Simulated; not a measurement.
**Stack of 1T-GeTe2 under 1T-VSeTe, upper layer turned by 180° in a perpendicular field**

What dipole does a perpendicular field induce in the stack of 1T-GeTe2 under 1T-VSeTe, upper layer turned by 180°? A positive field points along +c.

Main program and level: unnamed code; plane-wave DFT, PBE+U-D4, built-in PAW.

## Step 1: The structure

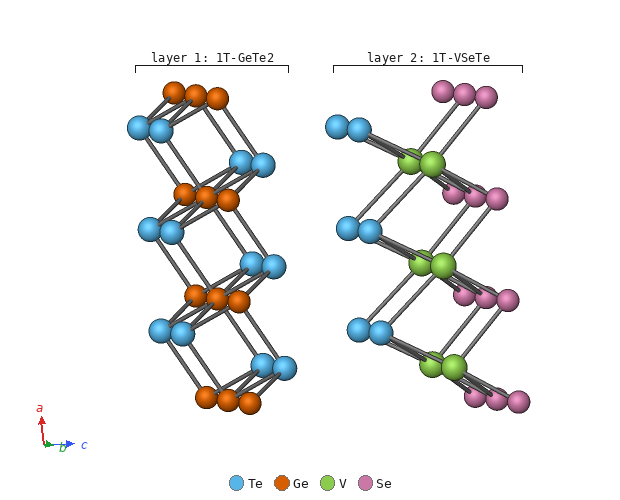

The cell as given, from the side, with the c axis across the page (tellurium blue, germanium orange, vanadium green, selenium pink). 3×2×1 cells are drawn. Bonds to atoms that aren't drawn are left out. Some periodic images of atoms are drawn too.

The cell holds 6 atoms: 3 Te, 1 Ge, 1 V and 1 Se. Cell: a = 3.502 Å, b = 3.502 Å, c = 50.393 Å, α = 90.0°, β = 90.0°, γ = 120.0°. Regions: layer 1: 1T-GeTe2, 3 atoms (2 Te and 1 Ge); layer 2: 1T-VSeTe, 3 atoms (1 Te, 1 V and 1 Se). Vacuum lies along c.

As a file:

```cif
data_structure
_symmetry_space_group_name_H-M 'P 1'
_symmetry_Int_Tables_number 1
_cell_length_a 3.5020
_cell_length_b 3.5020
_cell_length_c 50.3932
_cell_angle_alpha 90.000
_cell_angle_beta 90.000
_cell_angle_gamma 120.000
_cell_volume 535.21
loop_
_atom_site_label
_atom_site_type_symbol
_atom_site_fract_x
_atom_site_fract_y
_atom_site_fract_z
_atom_site_occupancy
Te1 Te 0.66667 0.33333 0.40382 1
Ge2 Ge 0.00000 0.00000 0.43172 1
Te3 Te 0.33333 0.66667 0.45961 1
Te4 Te 0.66667 0.33333 0.52509 1
V5 V 0.33333 0.66667 0.56331 1
Se6 Se 0.00000 0.00000 0.59618 1
```

## Step 2: Relaxing the slab

e

The starting cell is a guess, so the in-plane lattice and the atoms are relaxed first, with the slab cut off from its images along the normal.

Input file input.yaml:

```yaml
crystal:
  lattice:
    - [3.50197, 0.0, 0.0]
    - [-1.750985, 3.0327949833, 0.0]
    - [0.0, 0.0, 50.3932383971]
  atoms:
    - { symbol: Te, position: [0.6666666667, 0.3333333333, 0.4038240178] }
    - { symbol: Ge, position: [0.0, 0.0, 0.4317165772] }
    - { symbol: Te, position: [0.3333333333, 0.6666666667, 0.4596091366] }
    - { symbol: Te, position: [0.6666666667, 0.3333333333, 0.5250941125] }
    - { symbol: V, position: [0.3333333333, 0.6666666667, 0.5633144426], spin: 1.0 }
    - { symbol: Se, position: [0.0, 0.0, 0.5961759822] }
  periodic: [true, true, false]
magnetization:
  spin_polarized: true
kpoints:
  mp_grid: { grid: [12, 12, 1] }
hamiltonian:
  xc: pbe
  dispersion: d4
  hubbard: { sites: [{ species: V, l: d, u_eff: 3.0 }] }
scf:
  occupations: { method: fermi_dirac, width: 0.05 }
  convergence: { dr2_threshold: 1.0e-09 }
relax:
  f_tol: 0.004
  max_steps: 90
  cell: {}
output:
  write_potential: true
  write_density: true
  volumetric_format: npy
```

On the command line:

```console
> dft run input.yaml --threads 4 --pin off --max-ram 12288MiB --backend cpu --events-out ev --progress --plain --runs-dir out
```

Numbers of over 12 decimals in the logs are rounded to 6 here.

The log of the run:

```text
Warning: relax.cell: scf.convergence.dr2_threshold = 1e-9 eV is looser than the 1.54709496861e-10 eV advised for a relaxation that steers and ends on the stress (1e-10 eV for each atom of the cell: 6, times the square of relax.cell.stress_2d_tol = 0.05 N/m over 19.7 Å (the atoms' height at the walk's start and 5 Å past either face), 2.539e-2 GPa, over a crystal's default 0.05). What an SCF threshold leaves in a stress goes as its square root, and in the free energy as the threshold itself, and one threshold admits the most on a small cell: [figures from the program's tests cut] Set scf.convergence.dr2_threshold to 1.54709496861e-10 eV or tighter. [rest of the remark cut]
Te: projections on atomic orbitals take those of the free atom [Kr] 4d10 5s2 5p4, of charge +0.00 (hamiltonian.pseudopotentials.projection_atoms); the dataset's partial waves leave at most 7.8e-6 of an orbital's norm unspanned inside its sphere
Ge: projections on atomic orbitals take those of the free atom [Ar] 3d10 4s2 4p2, of charge +0.00 (hamiltonian.pseudopotentials.projection_atoms); the dataset's partial waves leave at most 1.2e-6 of an orbital's norm unspanned inside its sphere
V: projections on atomic orbitals take those of the free atom [Ne] 3s2 3p6 3d3 4s2, of charge +0.00 (hamiltonian.pseudopotentials.projection_atoms); the dataset's partial waves leave at most 5.8e-7 of an orbital's norm unspanned inside its sphere
Se: projections on atomic orbitals take those of the free atom [Ar] 3d10 4s2 4p4, of charge +0.00 (hamiltonian.pseudopotentials.projection_atoms); the dataset's partial waves leave at most 2.3e-6 of an orbital's norm unspanned inside its sphere
Engine: dft, aarch64-unknown-linux-gnu
Pseudopotentials: kind: paw
Pseudopotential: Te, paw, valence charge 16, recommended cutoff 420 eV (normal), Te.paw
Pseudopotential: Ge, paw, valence charge 14, recommended cutoff 420 eV (normal), Ge.paw
Pseudopotential: V, paw, valence charge 13, recommended cutoff 420 eV (normal), V.paw
Pseudopotential: Se, paw, valence charge 16, recommended cutoff 420 eV (normal), Se.paw
Functional definition: PBE
  parameter kappa = 0.804
  parameter beta = 0.066725
  exchange = pbe_x(kappa = kappa, mu = beta*pi^2/3)
  correlation = pbe_c(beta = beta)
Crystal: 6 atoms, lattice volume = 535.214 Å³
Basis set: ecut = 420 eV, 10387 PW (Γ), exchange–correlation on 48×48×720 points (8 copies of the dense FFT grid, shifted against one another)
Bands: 56, of which v1, the nominal top of the filled ones, is band 46 counted from 1 (45 counted from 0)
Symmetry: 6 space group operations
Space group: P3m1 (ITA 156), of the structure as read, at distance tolerance 8.1e-5 Å
Magnetic group: BNS 156.49 (UNI 1279), of the structure as read, at distance tolerance 8.1e-5 Å
k-points: 19 of 144 (time reversal used)
Non-local potential: Te, projectors of the file, l = 0: 2, l = 1: 2, l = 2: 2, l = 3: 2
Non-local potential: Ge, projectors of the file, l = 0: 2, l = 1: 2, l = 2: 3, l = 3: 1
Non-local potential: V, projectors of the file, l = 0: 3, l = 1: 2, l = 2: 3, l = 3: 1
Non-local potential: Se, projectors of the file, l = 0: 2, l = 1: 2, l = 2: 3, l = 3: 1
PAW form: soft (Blöchl's): semilocal exchange-correlation on the pseudo side does not see the compensation charge
PAW one-centre angular grid: Te, 590 points (default); XC on 64 Gauss nodes
PAW one-centre angular grid: Ge, 590 points (default); XC on 64 Gauss nodes
PAW one-centre angular grid: V, 590 points (default); XC on 64 Gauss nodes
PAW one-centre angular grid: Se, 590 points (default); XC on 64 Gauss nodes
Initial density: superposition of atomic densities (neutral atoms: chi_scale 0, normalization atom)
Starting moments: Σ|m| = 1 μB on 1 of 6 sites
Initial wavefunctions: pseudopotential atomic-orbital guess
Functional: x = pbe(κ = 0.804, μ = 0.219515), c = pbe(β = 0.066725)
SCF iter   1: F=—  HF=-33613.862194 eV  |F-HF|=—  |Δ(HF+E_count)|=         —  Δρ=9.53e-3 (↑8.34e-3 ↓9.53e-3)  dr2=8.82e0  dr2_m=1.67e-1  M=1.165 μB ∫|m|=1.715 μB  β_m=1.00  ethr=3.10e-3  ⟨swp⟩=17.6  Hψ=13880  notcnv=0  defer=21
preconditioner: auto → none  [metal: Δε(μ)=0.013 eV  Ē_g=8.681 eV  σ=0.050 eV  W_gap=0.07  n_scr=32 (ndim 8)  ℏωp=9.2 eV  f_vac=0.729  D(μ)=4.72/eV (n_scr^D=20)  sad-step TF]
SCF iter   2: F=—  HF=-33613.935551 eV  |F-HF|=—  |Δ(HF+E_count)|=   7.34e-2  Δρ=1.19e-2 (↑1.19e-2 ↓6.25e-3)  dr2=1.32e1  dr2_m=2.60e-1  M=1.670 μB ∫|m|=2.398 μB  β_m=1.00  ethr=3.10e-3  ⟨swp⟩=2.7  Hψ=3246  notcnv=0  defer=85
SCF iter   3: F=—  HF=-33674.233885 eV  |F-HF|=—  |Δ(HF+E_count)|=    6.03e1  Δρ=7.05e-2 (↑7.05e-2 ↓3.90e-2)  dr2=5.92e3  dr2_m=2.75e0  M=0.025 μB ∫|m|=0.125 μB  β_m=0.30  ethr=3.10e-3  ⟨swp⟩=20.6  Hψ=17162  notcnv=1  defer=192
SCF iter   4: F=—  HF=-33614.805749 eV  |F-HF|=—  |Δ(HF+E_count)|=    5.94e1  Δρ=1.88e-2 (↑1.88e-2 ↓1.25e-2)  dr2=1.53e1  dr2_m=6.19e-2  M=1.003 μB ∫|m|=1.533 μB  β_m=0.30  ethr=3.10e-3  ⟨swp⟩=10.2  Hψ=10522  notcnv=0  defer=119
SCF iter   5: F=—  HF=-33614.151308 eV  |F-HF|=—  |Δ(HF+E_count)|=   6.54e-1  Δρ=1.36e-2 (↑1.36e-2 ↓1.04e-2)  dr2=1.60e1  dr2_m=1.61e-2  M=1.017 μB ∫|m|=1.591 μB  β_m=1.00  ethr=3.10e-3  ⟨swp⟩=7.2  Hψ=4466  notcnv=0  defer=114
SCF iter   6: F=—  HF=-33613.767058 eV  |F-HF|=—  |Δ(HF+E_count)|=   3.84e-1  Δρ=9.12e-3 (↑4.80e-3 ↓9.12e-3)  dr2=4.75e0  dr2_m=2.66e-2  M=1.122 μB ∫|m|=1.818 μB  β_m=1.00  ethr=3.10e-3  ⟨swp⟩=4.7  Hψ=3756  notcnv=0  defer=121
SCF iter   7: F=—  HF=-33613.749084 eV  |F-HF|=—  |Δ(HF+E_count)|=   1.80e-2  Δρ=6.26e-3 (↑1.72e-3 ↓6.26e-3)  dr2=1.08e0  dr2_m=3.42e-2  M=1.250 μB ∫|m|=2.077 μB  β_m=1.00  ethr=3.10e-3  ⟨swp⟩=2.8  Hψ=2909  notcnv=0  defer=117
SCF iter   8: F=—  HF=-33613.817671 eV  |F-HF|=—  |Δ(HF+E_count)|=   6.86e-2  Δρ=5.92e-3 (↑5.92e-3 ↓2.49e-3)  dr2=3.07e-1  dr2_m=8.34e-2  M=1.473 μB ∫|m|=2.418 μB  β_m=1.00  ethr=1.19e-3  ⟨swp⟩=3.3  Hψ=3569  notcnv=0  defer=124
SCF iter   9: F=—  HF=-33613.991135 eV  |F-HF|=—  |Δ(HF+E_count)|=   1.73e-1  Δρ=8.10e-3 (↑8.10e-3 ↓1.10e-3)  dr2=3.75e0  dr2_m=6.79e-2  M=1.694 μB ∫|m|=2.699 μB  β_m=1.00  ethr=3.37e-4  ⟨swp⟩=4.4  Hψ=3142  notcnv=0  defer=125
SCF iter  10: F=—  HF=-33614.097658 eV  |F-HF|=—  |Δ(HF+E_count)|=   1.07e-1  Δρ=5.70e-3 (↑5.70e-3 ↓2.53e-3)  dr2=1.66e0  dr2_m=1.31e-2  M=1.732 μB ∫|m|=2.794 μB  β_m=1.00  ethr=3.37e-4  ⟨swp⟩=4.4  Hψ=3124  notcnv=0  defer=124
SCF iter  11: F=—  HF=-33614.758292 eV  |F-HF|=—  |Δ(HF+E_count)|=   6.61e-1  Δρ=2.17e-2 (↑2.17e-2 ↓3.76e-3)  dr2=2.00e1  dr2_m=4.40e-1  M=1.109 μB ∫|m|=2.116 μB  β_m=0.30  ethr=3.37e-4  ⟨swp⟩=8.2  Hψ=5908  notcnv=0  defer=111
[...]
SCF iter  34: F=—  HF=-33617.146656 eV  |F-HF|=—  |Δ(HF+E_count)|=   3.71e-7  Δρ=5.75e-6 (↑5.75e-6 ↓5.08e-6)  dr2=8.30e-6  dr2_m=3.53e-8  M=1.728 μB ∫|m|=2.714 μB  β_m=0.20  ethr=1.80e-8  ⟨swp⟩=2.7  Hψ=2578  notcnv=0  defer=80
SCF iter  35: F=—  HF=-33617.146655 eV  |F-HF|=—  |Δ(HF+E_count)|=   4.39e-7  Δρ=3.36e-6 (↑3.36e-6 ↓2.58e-6)  dr2=1.10e-6  dr2_m=3.06e-8  M=1.728 μB ∫|m|=2.714 μB  β_m=0.18  ethr=9.13e-9  ⟨swp⟩=2.1  Hψ=2724  notcnv=0  defer=80
SCF iter  36: F=—  HF=-33617.146655 eV  |F-HF|=—  |Δ(HF+E_count)|=   4.38e-8  Δρ=2.39e-6 (↑2.39e-6 ↓1.53e-6)  dr2=5.57e-7  dr2_m=1.49e-8  M=1.728 μB ∫|m|=2.714 μB  β_m=0.24  ethr=1.21e-9  ⟨swp⟩=2.0  Hψ=2788  notcnv=0  defer=80
SCF iter  37: F=—  HF=-33617.146655 eV  |F-HF|=—  |Δ(HF+E_count)|=   6.13e-8  Δρ=1.53e-6 (↑1.53e-6 ↓8.85e-7)  dr2=2.75e-7  dr2_m=5.27e-9  M=1.727 μB ∫|m|=2.714 μB  β_m=0.23  ethr=6.12e-10  ⟨swp⟩=1.8  Hψ=2400  notcnv=0  defer=80
SCF iter  38: F=—  HF=-33617.146655 eV  |F-HF|=—  |Δ(HF+E_count)|=   2.35e-8  Δρ=1.37e-6 (↑1.37e-6 ↓6.50e-7)  dr2=4.98e-7  dr2_m=2.41e-9  M=1.727 μB ∫|m|=2.714 μB  β_m=0.18  ethr=3.03e-10  ⟨swp⟩=2.0  Hψ=2609  notcnv=0  defer=80
SCF iter  39: F=—  HF=-33617.146655 eV  |F-HF|=—  |Δ(HF+E_count)|=   4.31e-9  Δρ=6.13e-7 (↑6.13e-7 ↓4.62e-7)  dr2=1.36e-8  dr2_m=8.12e-10  M=1.727 μB ∫|m|=2.714 μB  β_m=0.18  ethr=3.03e-10  ⟨swp⟩=1.8  Hψ=2351  notcnv=0  defer=80
SCF iter  40: F=—  HF=-33617.146655 eV  |F-HF|=—  |Δ(HF+E_count)|=  7.42e-10  Δρ=3.42e-7 (↑3.42e-7 ↓2.38e-7)  dr2=2.16e-9  dr2_m=3.01e-10  M=1.727 μB ∫|m|=2.714 μB  β_m=0.23  ethr=1.49e-11  ⟨swp⟩=2.2  Hψ=2935  notcnv=0  defer=80
SCF iter  41: F=—  HF=-33617.146655 eV  |F-HF|=—  |Δ(HF+E_count)|=  7.79e-10  Δρ=2.09e-7 (↑2.09e-7 ↓1.63e-7)  dr2=2.75e-9  dr2_m=1.00e-10  M=1.727 μB ∫|m|=2.714 μB  β_m=0.18  ethr=2.37e-12  ⟨swp⟩=3.0  Hψ=4020  notcnv=0  defer=80
SCF iter  42: F=-33617.146655 eV  HF=-33617.146655 eV  |F-HF|=3.57e-10  |Δ(HF+E_count)|=  6.55e-11  Δρ=1.33e-7 (↑1.33e-7 ↓9.25e-8)  dr2=1.56e-10  dr2_m=5.73e-11  M=1.727 μB ∫|m|=2.714 μB  ethr=1.10e-12  ⟨swp⟩=2.0  Hψ=5542  notcnv=0
SCF 1 converged in 42 iterations: F = -33617.146655 eV  dr2 = 1.56e-10
Symmetry: 2 space group operations
k-points: 43 of 144 (time reversal used)
Initial density: read from a saved state, or passed on in memory by an earlier SCF of this step, an earlier step, the calling program or the single point that the run made first
Initial wavefunctions: those read from a saved state, or passed on in memory by an earlier step or the calling program
iter 1 solved again at ethr=1.00e-12 eV; its pass at ethr=1.10e-6 eV (dr2=1.55e-10 eV) is discarded
SCF iter   1: F=—  HF=-33617.146655 eV  |F-HF|=—  |Δ(HF+E_count)|=         —  Δρ=1.34e-7 (↑1.34e-7 ↓9.27e-8)  dr2=1.55e-10  dr2_m=5.77e-11  M=1.727 μB ∫|m|=2.714 μB  ethr=1.00e-12  ⟨swp⟩=1.7  Hψ=27035  notcnv=0
preconditioner: auto → none  [metal: Δε(μ)=0.056 eV  Ē_g=8.088 eV  σ=0.050 eV  W_gap=0.26  n_scr=62 (ndim 8)  ℏωp=8.8 eV  f_vac=0.725  D(μ)=4.14/eV (n_scr^D=18)]
SCF iter   2: F=—  HF=-33617.221790 eV  |F-HF|=—  |Δ(HF+E_count)|=   7.51e-2  Δρ=3.55e-3 (↑3.55e-3 ↓1.30e-3)  dr2=5.98e0  dr2_m=1.18e-2  M=1.515 μB ∫|m|=2.689 μB  ethr=1.10e-6  ⟨swp⟩=2.0  Hψ=22307  notcnv=0
SCF iter   3: F=—  HF=-33617.145422 eV  |F-HF|=—  |Δ(HF+E_count)|=   7.64e-2  Δρ=2.59e-4 (↑2.59e-4 ↓1.33e-4)  dr2=1.95e-2  dr2_m=6.88e-5  M=1.716 μB ∫|m|=2.713 μB  ethr=1.10e-6  ⟨swp⟩=1.7  Hψ=16792  notcnv=0
SCF iter   4: F=—  HF=-33617.146661 eV  |F-HF|=—  |Δ(HF+E_count)|=   1.24e-3  Δρ=2.75e-5 (↑2.75e-5 ↓1.20e-5)  dr2=2.91e-4  dr2_m=6.00e-7  M=1.729 μB ∫|m|=2.714 μB  ethr=1.10e-6  ⟨swp⟩=1.0  Hψ=10945  notcnv=0
a single-point calculation of the run's input, under the relaxation's own `scf.mixing.negative_modes` where the relaxation goes by `scf.lower_state_search: light` itself or types `scf.max_iter`, was made at the relaxed geometry, from the atoms, in 46 SCF iterations in all. It converged +0.0 meV from the relaxation's final energy, with moments (0.01, 0.00, 0.00, -0.16, 1.88, -0.17 Bohr magnetons, atom by atom), which does not count as lower, and the relaxation's result stands. No further magnetic order was relaxed to its end, and one can end lower (see `relax.adjacent_minimum`).
SCF converged after 23 iterations
an eigenvalue changed by more than its tolerance at an iteration that met the thresholds in force, so the SCF went on 4 times, its first undamped step at iteration 17: the last check found none over its tolerance
Magnetization: 1.7274 μB (46.3637 up, 44.6363 down)
Absolute magnetization: 2.7028 μB (∫|ρ↑−ρ↓|, with the PAW one-centre terms)
Spin contamination: 0.3454 ħ² per cell (⟨S²⟩ above its minimum at these occupations)
Per-site moments (μB) at R_I (Å): [(0.00666231, 1.156904), (0.00325689, 1.155658), (0.0045874, 1.155658), (-0.160806, 1.179455), (1.880728, 1.037183), (-0.167216, 1.037183)]
Free energy (F): -33617.146655 eV
Harris-Foulkes:  -33617.146655 eV  (|F-HF|=1.89e-10)
Internal energy: -33617.112260 eV  (E = F + TS)
E sigma→0 (E₀):  -33617.129458 eV
Entropy (-TS):   -0.034396 eV (-5.733 meV/atom)
Fermi energy:    -5.273987 eV
--- Per-component energies (eV) ---
  E_band       = -2805.911717
  E_kinetic    = 1104.283620
  E_local      = -543979.475983  (includes V_loc(G=0)·N_el)
  E_nonlocal   = -1152.785658
  E_hartree    = 271645.418446
  E_xc         = -681.690539
  E_vxc        = -638.468463  (∫ρ·V_xc dr)
  E_hubbard    = 1.969673  (on-site DFT+U / exact-exchange correction)
  E_vhub       = -1.562686  (the Hubbard potential's part of the band-sum identity)
  E_paw        = -19029.949602  (= ΣΔE_a)
  E_vpaw       = -1428.739254  (= ΣTr[D̂ρ^β])
  E_aug_tail   = -0.000570  (compensation charges beyond the density's cutoff)
  E_ewald      = 258477.393283
  E_disp       = -2.274932  (pairwise vdW)
  E_smearing   = -0.034396  (= −TS)
  E_closure    = 0.000000  (closes the sum)
  Σ components = -33617.146655   (vs F -33617.146655, Δ=0.00e0)
--- Forces (eV/Å), atoms counted from 1 ---
  atom   1  Te     0.00000000     0.00000000     0.00053220
  atom   2  Ge     0.00000000    -0.00000000     0.00369868
  atom   3  Te     0.00000000     0.00000000    -0.00256161
  atom   4  Te     0.00000000    -0.00000000    -0.00089453
  atom   5  V      0.00000000    -0.00000000     0.00233502
  atom   6  Se    -0.00000000     0.00000000    -0.00310907
  max |Σ_I F_I| component: 6.86e-7 eV/Å
--- 2D stress c σ (N/m, compression-positive) ---
       -0.006013      -0.000000      -0.000000
       -0.000000      -0.006013      -0.000000
       -0.000000      -0.000000      -0.000000
  P = ½ c Tr σ = -0.0060 N/m
--- Band table (eV; the first three rows and the last of 38) ---
  k-point 0 ↑: bands = [... 42 lower, -5.0380, -4.4566, -4.4566, -3.9131, -3.9116, -3.9116, -3.8984, -2.0196, ... 6 higher]
  k-point 1 ↑: bands = [... 42 lower, -5.3641, -5.0382, -4.6025, -4.4504, -3.9723, -3.7334, -3.4934, -2.4219, ... 6 higher]
  k-point 2 ↑: bands = [... 42 lower, -5.9427, -5.7254, -5.4148, -4.6498, -4.1705, -3.9632, -3.6619, -2.9564, ... 6 higher]
  k-point 18 ↓: bands = [... 42 lower, -6.8938, -6.6704, -6.4855, -5.7563, -2.6743, -2.5064, -2.2703, -2.0604, ... 6 higher]
  the weakly bound empty levels are not read free of the cell's end (hubbard_term)
--- Relaxed structure (8 steps of the walk, 8 accepted, 1 SCFs on fresh bases) ---
  F+E_penalty+E_count = -33617.14665545 eV   max|allowed force component| = 3.699e-3 eV/Å   (the final SCF, on the basis selected at the relaxed cell)
  cell:  # Å, volume = 590.7421 Å³
    - [3.679150, -1.311395450240207e-17, 0]
    - [-1.839575, 3.186237, 0]
    - [0, 0, 50.3932383971]
  atoms:
    - { symbol: Te, position: [0.666667, 0.333333, 0.393677] }
    - { symbol: Ge, position: [-9.043031820429129e-19, 0, 0.430018] }
    - { symbol: Te, position: [0.333333, 0.666667, 0.466268] }
    - { symbol: Te, position: [0.666667, 0.333333, 0.529037] }
    - { symbol: V, position: [0.333333, 0.666667, 0.567018] }
    - { symbol: Se, position: [-1.3100303033004342e-18, 0, 0.593716] }
```

It took 19 min on 4 threads of Arm Neoverse V1, shared host; peak memory 5.6 GiB.

The steps of the relaxation:

```csv
step,energy less that of the first step (eV),largest force component (eV/Å),volume (Å³)
1,0.0000,6.3593,535.21
2,-1.9125,2.6223,542.94
3,-2.6847,1.0256,579.69
4,-2.8214,0.4767,587.13
5,-2.8552,0.0548,593.28
6,-2.8560,0.0107,592.27
7,-2.8562,0.0027,591.69
8,-2.8563,0.0036,590.74
9*,-2.8598,0.0037,590.74
9*,-2.8598,0.0037,590.74
```

Relaxation steps marked * repeat the geometry before them on a plane-wave basis chosen anew for their cell, so energy and pressure can jump there.

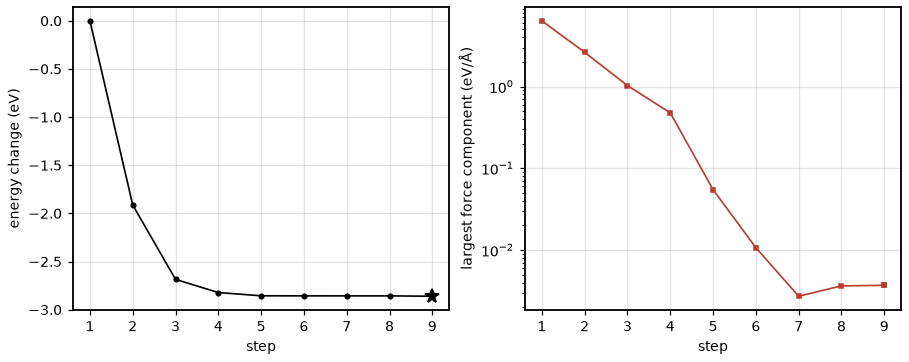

Energy and largest force along the relaxation. Stars mark steps on a basis chosen anew.

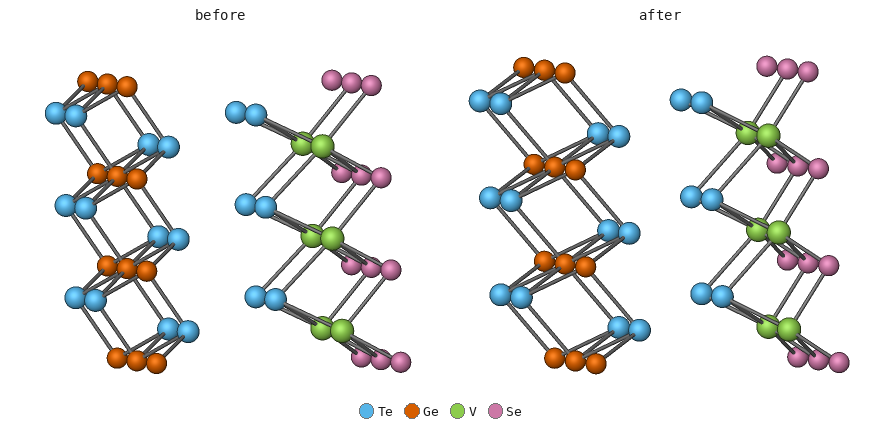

Before and after, at one scale. Bonds to atoms that aren't drawn are left out.

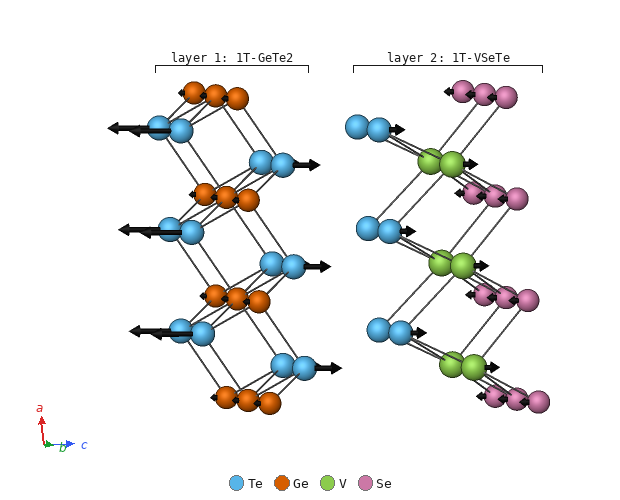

Displacements in the relaxation, exaggerated, measured against the changing cell; the longest in the cell stands for 0.51 Å. Bonds to atoms that aren't drawn are left out. 3×2×1 cells are drawn. Some periodic images of atoms are drawn too.

```csv
cell as run,before,after,change
a (Å),3.502,3.679,+5.1 %
b (Å),3.502,3.679,+5.1 %
```

The atoms that moved most (Å, along periodic axes as changes of fractional coordinates times the final cell, across vacuum about the mean position):

```csv
atom,dx,dy,dz,length
Te1,0.000,0.000,-0.511,0.511
Te3,0.000,0.000,0.336,0.336
Te4,0.000,0.000,0.199,0.199
V5,0.000,0.000,0.187,0.187
Se6,0.000,0.000,-0.124,0.124
Ge2,0.000,0.000,-0.086,0.086
```

Final coordinates:

```xyz
6
Lattice="3.6792 0.0000 0.0000 -1.8396 3.1862 0.0000 0.0000 0.0000 50.3932" Properties=species:S:1:pos:R:3
Te    1.8396    1.0621   19.8387
Ge    0.0000    0.0000   21.6700
Te    0.0000    2.1242   23.4967
Te    1.8396    1.0621   26.6599
V     0.0000    2.1242   28.5739
Se    0.0000    0.0000   29.9193
```

This step gave:

* energy at zero smearing: -33617.1295 eV
* total moment: 1.727 μB
* site moments: 0.006662, 0.003257, 0.004587, -0.1608, 1.881, -0.1672 μB

[end of part 1 of 5]

[Logs are printed without paths, hosts, clocks, repeated set-up lines and the standing remarks that a program may print on its own settings, such as how far it seeks lower states.]

[Hosts, paths, dates, database ids (printed as entryN), source tags and the programs' standing remarks are cut or masked in the printed files.]

[Maps of the electrostatic potential energy from the program leave out the sawtooth potential of an applied field or a dipole correction, so their vacuum need not be flat; planar profiles and work functions include it.]
